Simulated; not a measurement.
A series of calculations on CH6BNSi

## 1. Relaxation

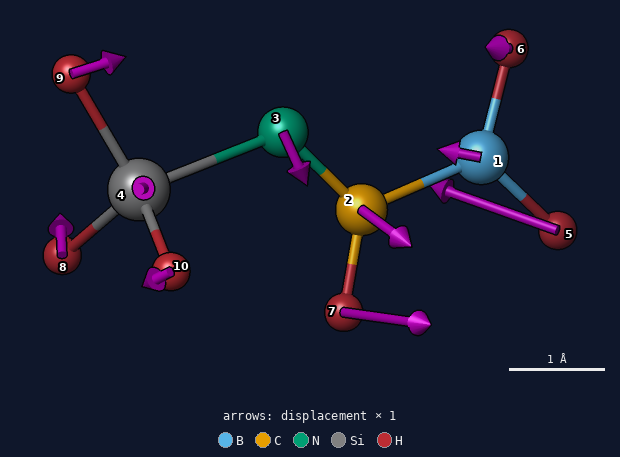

This is a relaxation of CH₆BNSi. The starting structure is drawn; purple arrows show the displacements, at their true length. The two geometries are superimposed by the best rigid fit.

Style: ball-and-stick. Shown at a tilt.

The run was meant to prepare an end point of a later path (hydrogen shift) calculation, from a guessed geometry; whether the relaxed structure still is that end point isn't judged here.

Theory: RKS PBE-D4/cc-pVDZ.

The input:
```yaml
crystal:
  periodic: [false, false, false]
  atoms:
    - { symbol: B, position_ang: [-1.4251, 1.6183, 0.4112] }
    - { symbol: C, position_ang: [-0.405, 0.6774, -0.1684] }
    - { symbol: "N", position_ang: [-0.1048, -0.3609, 0.4915] }
    - { symbol: Si, position_ang: [1.2177, -1.5047, -0.0968] }
    - { symbol: H, position_ang: [-1.7759, 2.6159, -0.2357] }
    - { symbol: H, position_ang: [-1.9841, 1.4687, 1.443] }
    - { symbol: H, position_ang: [0.0803, 0.8981, -1.127] }
    - { symbol: H, position_ang: [0.736, -2.059, -1.3841] }
    - { symbol: H, position_ang: [1.3149, -2.5842, 0.9262] }
    - { symbol: H, position_ang: [2.4291, -0.8208, -0.2569] }
basis:
  gaussian: { orbitals: cc-pVDZ }
hamiltonian:
  xc: pbe
  dispersion: d4
relax:
  f_tol: 0.02
  max_steps: 50
```

Run as
```bash
dft run input.yaml --threads 2 --pin off --max-ram 3072MiB --backend cpu --events-out ev --progress --plain --runs-dir out
```

Q: Atoms of which element are displaced furthest, and by how much?

A: Hydrogen: up to 1.58 Å, against 0.86 Å for carbon.

Q: What did the optimiser do to the structure, and how much energy did it gain?

A: The atom that moves furthest after the best rigid fit is H5 (1.58 Å). By element the largest moves are H 1.58 Å, C 0.86 Å, N 0.65 Å, B 0.49 Å, Si 0.36 Å. Among the contacts that change: B1–N3 2.381 → 1.703 Å, Si4–H10 1.400 → 1.509 Å, B1–C2 1.504 → 1.564 Å, N3–Si4 1.845 → 1.791 Å. Among the angles between lasting bonds that change: B1–C2–N3 118.2° → 72.6°, B1–C2–H7 120.7° → 159.9°, C2–N3–Si4 120.8° → 138.2°. Among other motions, torsion angles change about N3–Si4 by about 60°. After 23 geometry steps the energy has fallen by 16.6 kcal/mol. Largest force component: 2.5 eV/Å at the start, 0.0076 eV/Å at the end. Cost: 27 s on 2 threads of Intel(R) Xeon(R) Platinum 8488C (Sapphire Rapids) (shared host), peak memory 0.17 GiB.

## 2. Relaxation

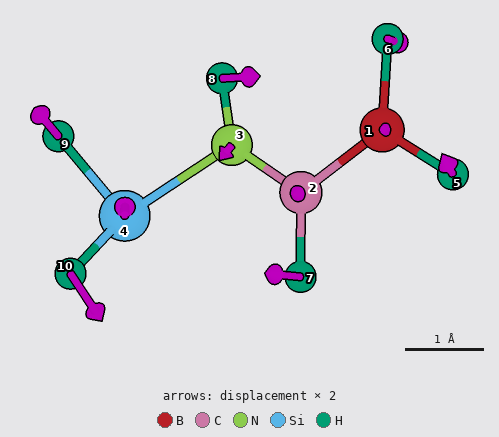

This is a relaxation of CH$_{6}$BNSi. The starting structure is drawn; purple arrows show the displacements, 2 times their true length. The two geometries are superimposed by the best rigid fit.

A ball-and-stick model, seen at a tilt.

The run was meant to prepare an end point of a later path (hydrogen shift) calculation, from a guessed geometry; whether the relaxed structure still is that end point isn't judged here.

Method: RKS PBE-D4/cc-pVDZ. (no spin polarisation; force threshold 0.02 eV/Å; at most 50 steps)

Question: What happened in the run?

Answer: The energy falls by 1.377 eV in 7 accepted moves (8 points after the start). The largest force component goes from 6.7 to 0.02 eV/Å. The line search rejected the trial step at point 6 of the run, counted from 0. The atom that moves furthest after the best rigid fit is H10 (0.54 Å). Largest moves by element: H 0.54 Å, Si 0.29 Å, N 0.15 Å, C 0.13 Å, B 0.09 Å. Among the contacts that change: Si4–H10 1.400 → 1.517 Å, C2–N3 1.266 → 1.349 Å, N3–Si4 1.845 → 1.798 Å, B1–H6 1.183 → 1.222 Å. Bond angles that change, for instance: C2–N3–H8 140.3° → 111.2°, Si4–N3–H8 95.2° → 113.9°, C2–N3–Si4 120.8° → 133.6°. Among other motions, torsion angles change about C2–N3 by about 25°, N3–Si4 by about 25°.

## 3. Path

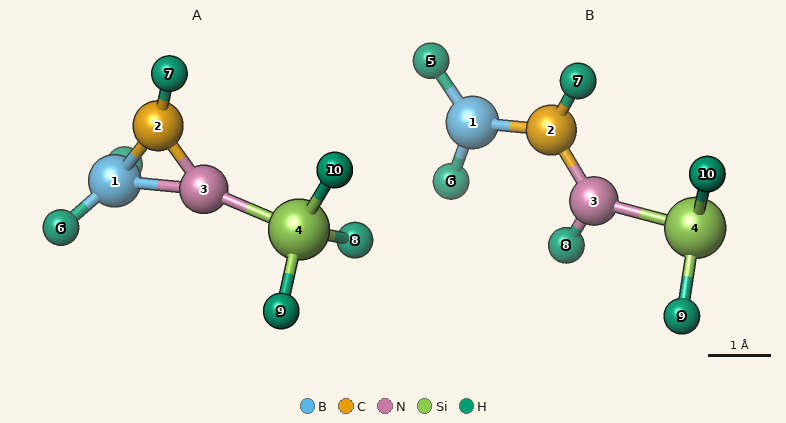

The two relaxed end points of a path for CH$_{6}$BNSi. The picture is a ball-and-stick view, seen at a tilt.

Theory: RKS PBE-D4/cc-pVDZ.

Run with 7 movable images; climbing image; force threshold 0.05 eV/Å; iteration limit 60.

Start:
```xyz
10

B    -1.3626    1.1409    0.3412
C     0.1458    1.3581   -0.0084
N    -0.0645    0.0866    0.0191
Si    0.8625   -1.4263   -0.2241
H    -2.1840    1.2069   -0.5559
H    -1.7016    1.1699    1.5106
H     1.0998    1.8809   -0.2241
H     0.1990   -2.1893   -1.3368
H     0.8023   -2.2052    1.0607
H     2.2864   -1.0737   -0.5792
```

End:
```xyz
10

B    -1.5017    1.3375    0.1507
C    -0.1301    0.7656   -0.1624
N     0.1306   -0.5494   -0.0091
Si    1.4764   -1.6170   -0.5386
H    -1.7147    2.5301    0.1019
H    -2.3830    0.5584    0.4811
H     0.7420    1.3568   -0.4949
H    -0.7097   -1.0620    0.3117
H     1.4768   -2.6476    0.5757
H     2.6966   -0.7236   -0.4131
```

**What barrier does the band find between them, and by what path?**

The highest point, image 6, lies 2.12 eV above the start and 1.82 eV above the end; the end is at +0.31 eV relative to the start. A hydrogen atom shifts from one atom to another. Breaking: Si4–H8 (1.50 → 1.68 at the top → 2.41 Å). Forming: N3–H8 (2.66 → 1.38 at the top → 1.04 Å). The band converged in 24 iterations. The largest component of the band force went from 9.8 to 0.029 eV/Å. The climbing image converged on the top of the path. Its vibrational analysis gives one imaginary mode (1397i cm⁻¹), as a transition state must have.

Energies of the converged images:

```
image  path (Å)  E (eV)
    0      0.00   0.000
    1      0.78   0.072
    2      1.57   0.233
    3      2.35   0.296
    4      3.14   0.378
    5      3.92   0.813
    6      4.70   2.125
    7      5.42   0.766
    8      6.14   0.307
```

The geometry at the top of the path:

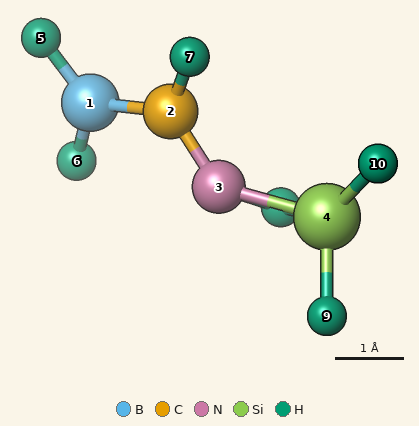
